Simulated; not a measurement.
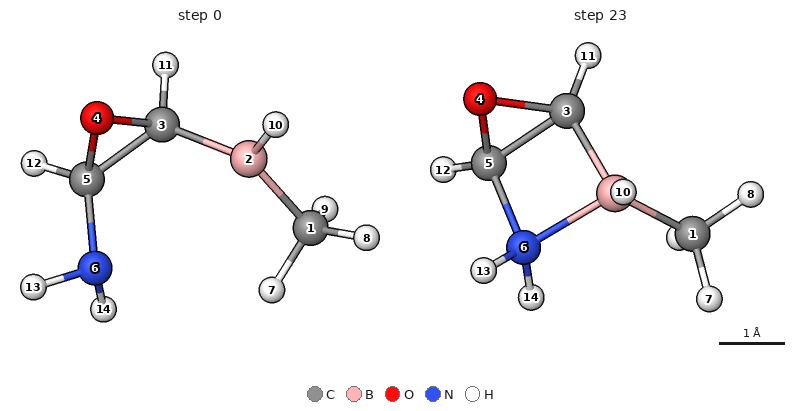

The structure of C3H8BNO before (left) and after (right) a relaxation, at one scale.

The picture is a ball-and-stick view, seen face on.

The run prepares the start of a later molecular dynamics calculation, from a guessed geometry.

These are results of RKS r2SCAN-D4/STO-3G, not measurements. Set-up: no spin polarisation; force threshold 0.02 eV/Å; at most 40 steps.

What changed between the two?

Answer. The energy falls by 1.980 eV in 20 accepted moves (23 points after the start). The largest force component goes from 4.3 to 0.0095 eV/Å. The line search rejected the trial steps at points 12, 20, 22 of the run, counted from 0. The atom that moves furthest after the best rigid fit is H10 (1.35 Å). Largest moves by element: H 1.35 Å, B 0.76 Å, N 0.55 Å, O 0.45 Å, C 0.30 Å. Among the contacts that change: B2–N6 2.956 → 1.696 Å, C3–O4 1.413 → 1.518 Å, C5–N6 1.476 → 1.565 Å, C1–H9 1.046 → 1.100 Å. New bonds form, among them: B2–N6 (2.96 → 1.70 Å). Among the angles between lasting bonds that change: B2–C3–C5 121.2° → 92.6°, C3–C5–N6 116.7° → 94.2°, B2–C3–H11 118.1° → 135.1°. Among other motions, torsion angles change about C5–N6 by about 25°. The run took 81 s on 1 thread of Arm Neoverse V2, on a shared host, peak memory 0.14 GiB.

Limits of the set-up: STO-3G is a minimal basis, so the numbers are rough.
